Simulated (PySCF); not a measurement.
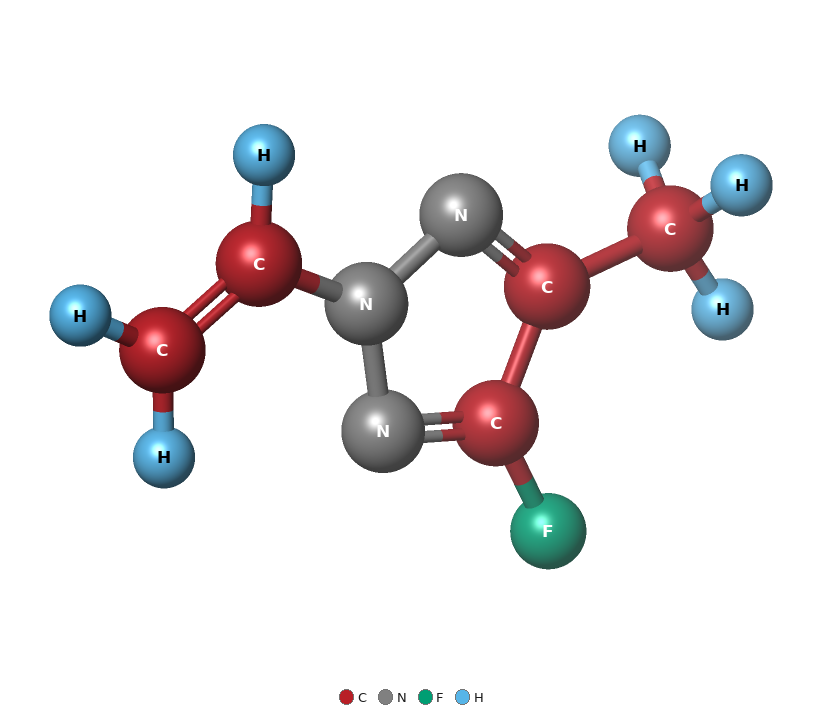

Computed geometry: GFN2-xTB optimisation. No frequency run is at hand to confirm it as a minimum. Method: PBE0/def2-SVPD, gas phase (PySCF 2.14.0). Excitations: vertical, linear response.

> Estimate the lowest vertical singlet excitation.

5.12 eV.

> Estimate the mean static polarisability.

84.6 bohr³.

> Give the HOMO–LUMO gap at this level.

5.68 eV.

> Give the dipole moment at this level.

1.34 D.

The TDDFT PBE0/def2-SVPD run behind this (15 atoms in its input) took 31 s (wall time) on one thread of AMD EPYC 9R14, with a peak memory of 0.95 GiB. The host was shared with other jobs, which can slow a run.
